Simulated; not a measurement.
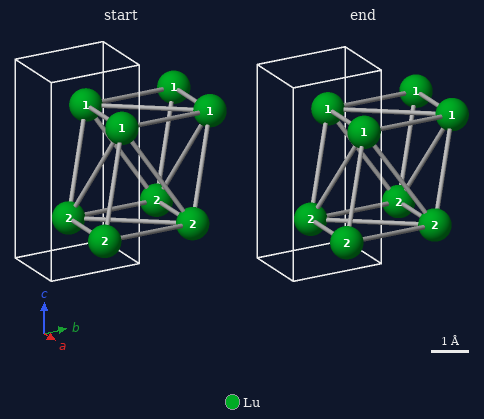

The structure of a crystal of Lu (built on the hcp type) (coarse preliminary run) before (left) and after (right) a relaxation, at one scale.

Style: ball-and-stick. Shown: the cell of the calculation, repeated 2 × 2 × 1 with one cell outlined, slightly off an axis.

Method: DFT PBE, scalar-relativistic, plane waves, PAW. Settings: plane-wave cutoff 600 eV; k-point mesh 6 × 6 × 4; occupations gaussian; smearing width 0.05 eV; no spin polarisation; cell and atoms relaxed; force threshold 0.03 eV/Å; at most 60 steps.

**Summarise the run.**

After 1 accepted move (2 points after the start) the energy has fallen by 11.6 meV per cell of the calculation. All forces vanish by symmetry, so only the cell relaxes. The pressure goes from −0.97 to 0.15 GPa. At 1 point the geometry stayed and the basis and grid were re-selected for the new cell (energy shift of less than 0.05 meV per cell of the calculation at most each time). No atom moves by more than 0.005 Å relative to the cell. The drawn cell changes as follows: a = b 3.510 → 3.514 Å (+0.1 %), c 5.563 → 5.417 Å (−2.6 %); the volume changes by −2.4 %. Near-neighbour distances that change, for instance: Lu1–Lu2 3.442 → 3.384 Å. The space group stays P6_3/mmc (No. 194). The run took about 15 core-seconds on a shared host.
